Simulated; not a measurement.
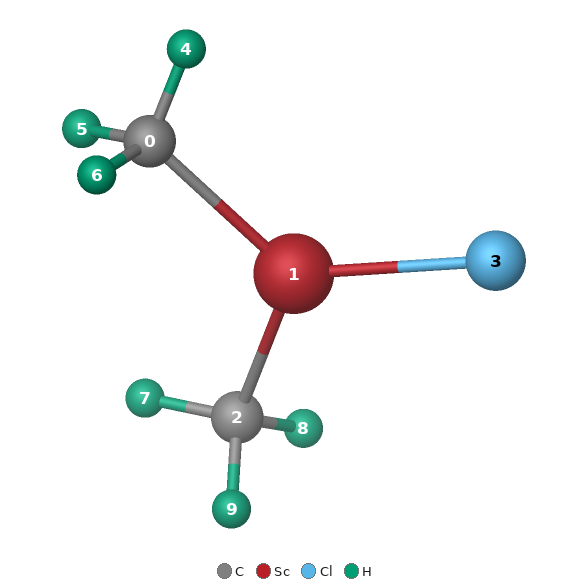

Starting geometry of the run. Atoms are numbered from 0, in the order of the input.

Input:

```yaml
crystal:
  periodic: [false, false, false]
  atoms:
    - {symbol: C, position_ang: [-0.973115, 1.517437, -0.428658]}
    - {symbol: Sc, position_ang: [-0.292258, -0.533085, -0.559365]}
    - {symbol: C, position_ang: [1.219024, -1.102716, 0.880811]}
    - {symbol: Cl, position_ang: [-1.144921, -2.029750, -2.106386]}
    - {symbol: H, position_ang: [-2.005637, 1.654979, -0.771193]}
    - {symbol: H, position_ang: [-0.906366, 1.899565, 0.598293]}
    - {symbol: H, position_ang: [-0.346143, 2.174917, -1.047938]}
    - {symbol: H, position_ang: [1.354157, -0.336860, 1.654967]}
    - {symbol: H, position_ang: [0.983586, -2.048178, 1.385904]}
    - {symbol: H, position_ang: [2.194775, -1.247410, 0.396463]}
basis:
  gaussian: {orbitals: "6-31G*"}
hamiltonian: {xc: {name: PBE}, dispersion: d4}
md: {timestep: 1 fs, n_steps: 30, ensemble: nve, temperature: 700, initial_velocities: maxwell_boltzmann, seed: 896}
```

Command:

```sh
dft run in.yaml --threads 4 --pin off --events-out ev --progress --plain --max-ram 10444MiB
```

Result (its end):

```
mean field -35379.51998595 eV, -1300.1733783839 hartree, gradient 9.5e-6 eV, S^2 0.000000; 1 other end points of the search recorded, 0 dependent functions left out
the calculation of the forces begins
reference -35379.52007661 eV, -1300.1733817154 hartree; 28, 28 occupied and 69, 69 virtual orbitals, 1252 factors
md step    30: t =    30.00 fs  T =   204.2 K  F+E_penalty+E_count = -35379.69229423 eV  E_kin = 0.211178 eV  conserved = -35379.48111593 eV  (30 SCF iters, 3 dispersion substeps)
Total energy: -35379.69238489 eV, -1300.1797139278 hartree
Atom 0 at    -0.908270     1.494854    -0.562080 Å, force    -3.118745    -0.036444    -0.699927 eV/Å
Atom 1 at    -0.360952    -0.536614    -0.471142 Å, force     0.055909    -0.018236    -0.186286 eV/Å
Atom 2 at     1.280702    -1.061174     0.792496 Å, force    -0.394580    -1.254950    -1.693851 eV/Å
Atom 3 at    -1.105125    -2.015268    -2.118195 Å, force     0.049705    -0.045296     0.039886 eV/Å
Atom 4 at    -2.006341     1.733987    -1.121054 Å, force     2.711194    -0.475288     1.431926 eV/Å
Atom 5 at    -1.041844     1.604063     0.546287 Å, force    -0.313238     0.132534    -0.052914 eV/Å
Atom 6 at    -0.191444     2.254697    -0.811174 Å, force     0.603081     0.778888    -0.527787 eV/Å
Atom 7 at     1.829604    -0.670395     1.615789 Å, force     0.313858     0.561319     1.221245 eV/Å
Atom 8 at     0.757507    -2.039842     1.063612 Å, force     0.624839     0.373612     0.169948 eV/Å
Atom 9 at     2.083401    -1.363319     0.045802 Å, force    -0.532023    -0.016139     0.297761 eV/Å
Dipole moment:     0.037425     0.240805     0.509755 e Å
```

The calculation finished and met its thresholds.

Timing: a run of the calculation behind this (10 atoms in its input) took 36 s of wall time on 4 threads of Arm Neoverse V2. The host was shared, so the time is rough. The program was a development build.
